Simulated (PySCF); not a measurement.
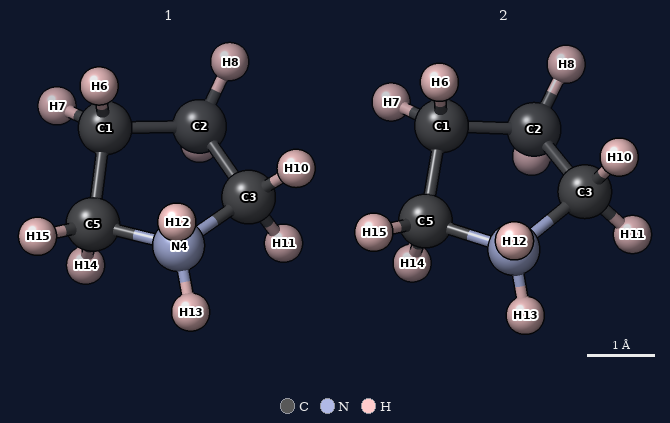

Two geometries of C4H10N (charge +1), drawn at one scale. One is the start of a relaxation, the other its converged end. A ball-and-stick model, seen at a tilt.

Theory: PBE0-D3(BJ)/def2-SVP geometry optimisation, gas phase (PySCF 2.14.0, density-fitted response routines). 

Q: Which geometry has the lower energy?

A: Structure 2 is the relaxed one. The start comes from GFN2-xTB. The atom that moves furthest after the best rigid fit is an H atom (0.31 Å). Largest moves by element: H 0.31 Å, C 0.10 Å, N 0.09 Å. Near-neighbour distances that change, for instance: C–N 1.500 → 1.525 Å, C–N 1.490 → 1.512 Å, C–H 1.086 → 1.098 Å, C–C 1.536 → 1.526 Å. Bond angles that change, for instance: C–C–H 111.5° → 114.4°, N–C–H 109.6° → 107.2°, C–C–H 114.0° → 116.2°. Over 14 geometry steps the energy falls by 0.057 eV. Largest force component: 0.72 eV/Å at the start, 0.017 eV/Å at the end. The forces were under the threshold at step 3 (counted from 0), but the run went on from there. The run took about 70 core-seconds on a shared host.
